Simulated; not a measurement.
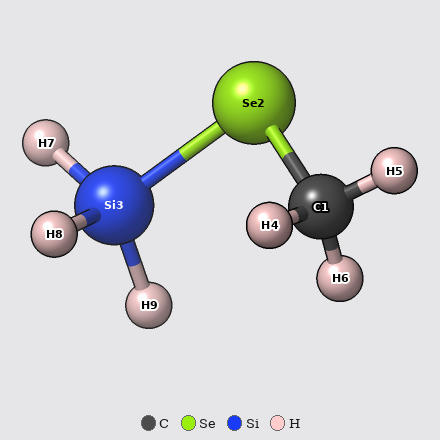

The system is CH₆SeSi (SMILES C[Se][SiH3]) with the probe Li+; the picture shows it without the atoms that are moved over the map. The probe is moved over the molecule's main plane. The first coordinate is: x of the probe's Li atom; the second: y of the probe's Li atom. Nothing is relaxed (molecule and probe rigid). Grid: 13 × 11 points. At 34 points there is no value (left out of the scan, as a rule where atoms come close). All energies are given in kJ/mol relative to molecule and probe far apart, each relaxed in its own basis (no counterpoise correction). Energies and slopes of some neighbouring points disagree (a jump in structure or state, or too coarse a mesh). All numbers below come from RKS SPW92 (LDA)/def2-TZVP.

Range: x of the probe's Li atom from −5.58 to 5.58 Å; y of the probe's Li atom from −4.65 to 4.65 Å.

Q: What landscape does the calculation give?

A: The lowest grid point is at x of the probe's Li atom = 1.86 Å, y of the probe's Li atom = 2.79 Å [nearest 1 Se at 2.50 Å], −94 kJ/mol from molecule and probe far apart, each relaxed in its own basis (no counterpoise correction). The highest grid point, x of the probe's Li atom = 5.58 Å, y of the probe's Li atom = −3.72 Å, lies 99 kJ/mol above the lowest.

```csv
"y of the probe's Li atom ↓, x of the probe's Li atom →",−5.58,−4.65,−3.72,−2.79,−1.86,−0.93,0.00,0.93,1.86,2.79,3.72,4.65,5.58
4.65,−8,−11,−15,−19,−27,−37,−44,−42,−32,−21,−12,−7,−3
3.72,−11,−16,−23,−32,−46,−70,−89,−86,−61,−33,−16,−7,−3
2.79,−15,−27,−43,−58,−79,−83,–,−65,−94,−49,−19,−6,−2
1.86,−22,−46,−58,−22,−58,–,–,–,–,−60,−22,−6,0
0.93,−28,−58,–,–,–,–,–,–,–,–,−14,−7,1
0.00,−27,−58,–,–,–,–,–,–,–,–,–,−10,1
−0.93,−20,−47,−30,–,–,–,–,–,–,–,−11,−9,2
−1.86,−13,−30,−54,–,–,–,−33,–,–,−33,−28,−4,3
−2.79,−8,−18,−38,−63,−67,−62,−52,−42,−40,−30,−10,1,5
−3.72,−5,−9,−18,−31,−38,−32,−21,−16,−12,−6,1,4,5
−4.65,−2,−4,−7,−11,−12,−10,−5,−2,1,3,4,5,5
```

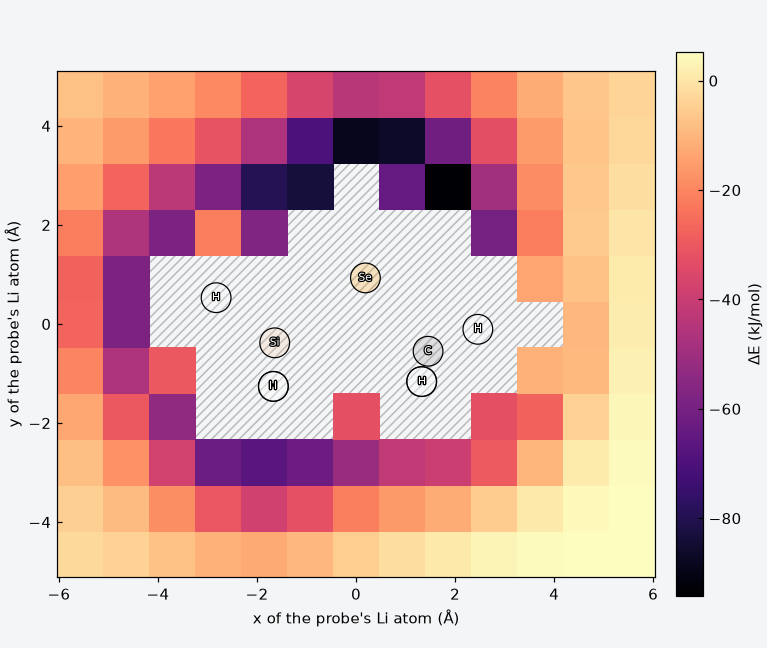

Drawn: one coloured cell a grid point, labelled circles for the molecule's atoms, projected on the plane, hatched blanks where no value was computed.

The whole map (109 points run) took 7.3 min on 1 thread of Arm Neoverse V2, on a shared host.
